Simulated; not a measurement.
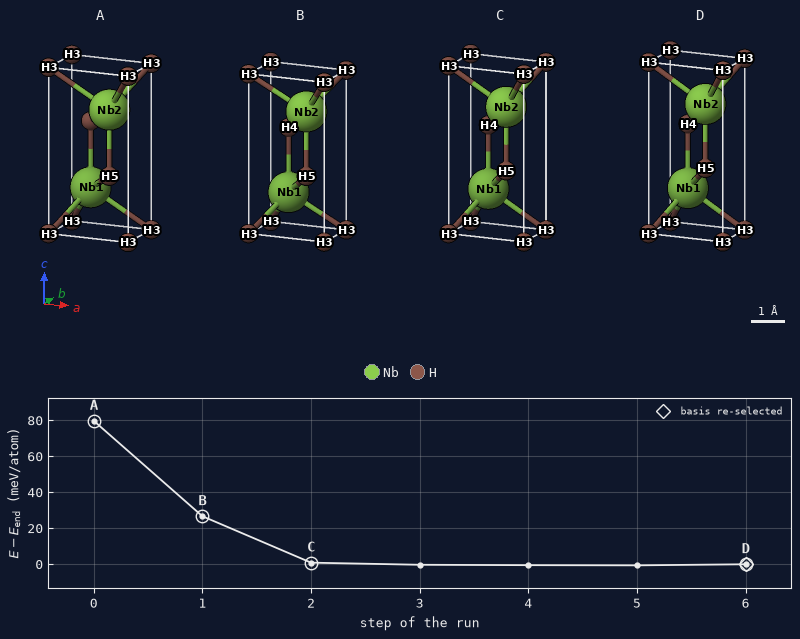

Frames of a relaxation of a crystal of Nb2H3 (built on the A-type sesquioxide_164 type) (coarse preliminary run), marked on the history of the run. Style: ball-and-stick. Shown: the cell of the calculation, slightly off an axis.

Case: A-type sesquioxide type (P-3m1, No. 164).

All numbers below come from an electronic-structure code, DFT PBE, scalar-relativistic, plane waves, PAW.

Input file:
```yaml
crystal:
  lattice:
    - [3.3091608084, 0.0, 0.0]
    - [-1.6545804042, 2.8658173252, 0.0]
    - [0.0, 0.0, 5.1485166892]
  atoms:
    - { symbol: Nb, position: [0.3333333333, 0.6666666667, 0.245] }
    - { symbol: Nb, position: [0.6666666667, 0.3333333333, 0.755] }
    - { symbol: H, position: [0.0, 0.0, 0.0] }
    - { symbol: H, position: [0.3333333333, 0.6666666667, 0.645] }
    - { symbol: H, position: [0.6666666667, 0.3333333333, 0.355] }
basis:
  ecutwfc: 420
kpoints:
  mp_grid: { grid: [6, 6, 4] }
hamiltonian:
  xc: pbe
scf:
  occupations: { method: gaussian, width: 0.1 }
  lower_state_search: "off"
output:
  forces: true
  stress: true
  eigenvalues: true
relax:
  adjacent_minimum: "off"
  f_tol: 0.04
  max_steps: 70
  cell: { stress_tol: 0.4 }
```

Command:
```bash
dft run input.yaml --threads 1 --pin off --max-ram 2560MiB --backend cpu --events-out ev --progress --plain --runs-dir out
```

### What happens along the run?

The largest moves relative to the cell, 0.19 Å, are those of H4 and H5. H5 goes along +c. By element the largest moves are H 0.19 Å, Nb 0.05 Å. The volume changes by −9.8 %, with a = b 3.309 → 3.095 Å (−6.5 %), c 5.149 → 5.309 Å (+3.1 %). Near-neighbour distances that change, for instance: Nb1–Nb1 3.309 → 3.095 Å, Nb1–H3 2.289 → 2.180 Å, Nb1–Nb2 3.165 → 3.070 Å, Nb1–Nb2 (another image) 3.247 → 3.332 Å. Among the angles between lasting bonds that change: Nb2–H4–Nb2 112.3° → 103.8°, Nb1–H4–Nb2 106.5° → 114.7°, Nb1–H3–Nb2 87.4° → 89.5°. The space group stays P-3m1 (No. 164). After 5 accepted moves (6 points after the start) the energy has fallen by 79.8 meV per atom. Largest force component: 0.63 eV/Å at the start, 0.012 eV/Å at the end. Pressure: −14.97 GPa at the start and 0.02 GPa at the end. At 1 point the geometry stayed and the basis and grid were re-selected for the new cell (energy shift of 0.6 meV per atom at most each time). Energy changes below include the shifts from bases selected anew. From step 0 to 1: Nb atoms move most (0.09 Å), volume −13.1 %, energy −53.1 meV per atom. From step 1 to 2: H atoms move most (0.08 Å), volume +4.3 %, energy −25.8 meV per atom. From step 2 to 6: H atoms move most (0.03 Å), volume −0.5 %, energy −0.9 meV per atom.

| step | E − E(0), meV/atom | largest force component, eV/Å | pressure, GPa | volume, Å³/atom | note |
| --- | --- | --- | --- | --- | --- |
| 0 | 0.00 | 0.6307 | -14.97 | 9.765 |  |
| 1 | -53.05 | 0.9507 | 8.12 | 8.490 |  |
| 2 | -78.87 | 0.0648 | -1.07 | 8.853 |  |
| 3 | -80.05 | 0.0301 | 0.12 | 8.795 |  |
| 4 | -80.26 | 0.0181 | 0.07 | 8.800 |  |
| 5 | -80.37 | 0.0115 | 0.05 | 8.806 |  |
| 6 | -79.77 | 0.0117 | 0.02 | 8.806 | same geometry, new basis |

The PBE cell relaxation behind this (5 atoms in its input) took 5.4 s (wall time) on one thread of Intel Xeon 6975P-C (Granite Rapids), with a peak memory of 0.35 GiB. The host was shared with other jobs. The program was a development build.
